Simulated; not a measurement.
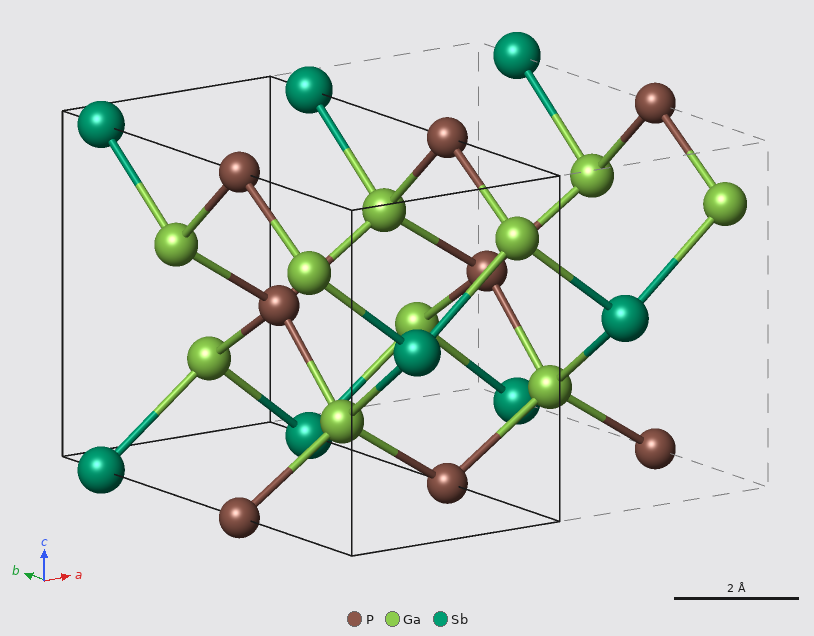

The figure gives a ball-and-stick picture of the atoms, viewed from a general direction. The drawing covers 2×1×1 cells, and the solid lines enclose one conventional unit cell.

Ga₂SbP, space group Pmn2_1 (No. 31), a = 4.10 Å, b = 8.21 Å, c = 5.76 Å, α = 90.00°, β = 90.00°, γ = 90.00°.

Setup: unnamed code, difference of finished runs, DFT, r2SCAN, plane waves, PAW; E_cut = 500 eV.

### What is the band gap, if any?

A semiconductor at this level, with a gap of 0.65 eV.

The starting point was a structure type filled with these elements by a generator (whether the compound takes this form wasn't checked). Earlier steps of the study may have refined or changed the cell and positions. It was the input of a calculation with the program.
